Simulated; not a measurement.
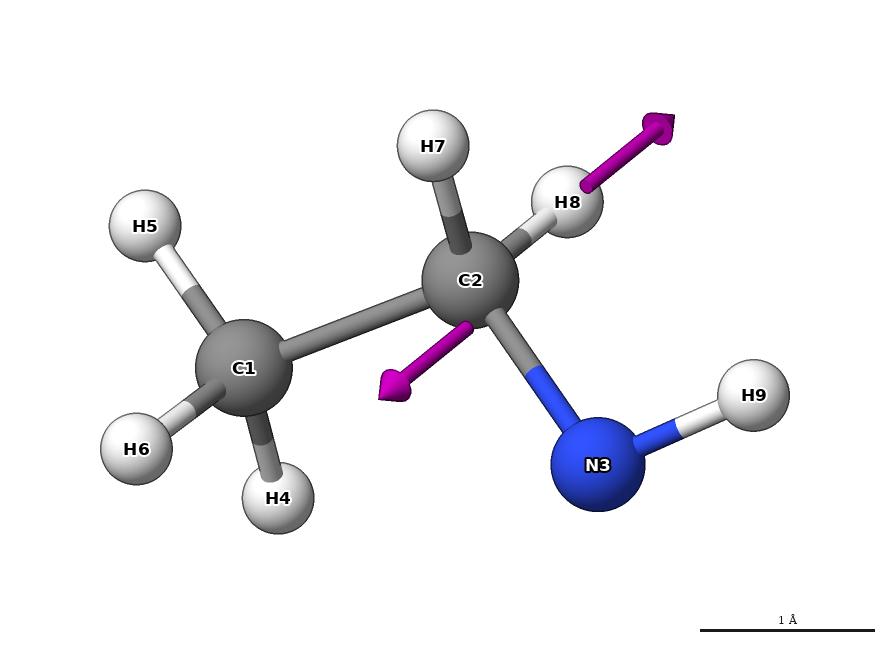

Arrows show the forces on the atoms, 0.2 Å of arrow for 1 eV/Å; forces under a tenth of the largest aren't drawn. Charge 0, doublet. Level of theory: PBE0-D4/def2-TZVP.

Which bond do the forces act along most?

C2–H8, now 0.994 Å: the forces push its atoms apart, so a first step downhill lengthens it.

List the force components in the frame of the picture (x right, y up, z towards the viewer), in eV/Å.

```csv
atom,Fx,Fy,Fz
C1,0.00,0.00,0.00
C2,−2.57,−2.09,3.18
N3,0.00,0.00,0.00
H4,0.00,0.00,0.00
H5,0.00,0.00,0.00
H6,0.00,0.00,0.00
H7,0.00,0.00,0.00
H8,2.57,2.08,−3.18
H9,0.00,0.00,0.00
```

Cost: the run behind this (9 atoms in its input) took 2.6 min on 4 threads (processor not recorded). The program was a development build.
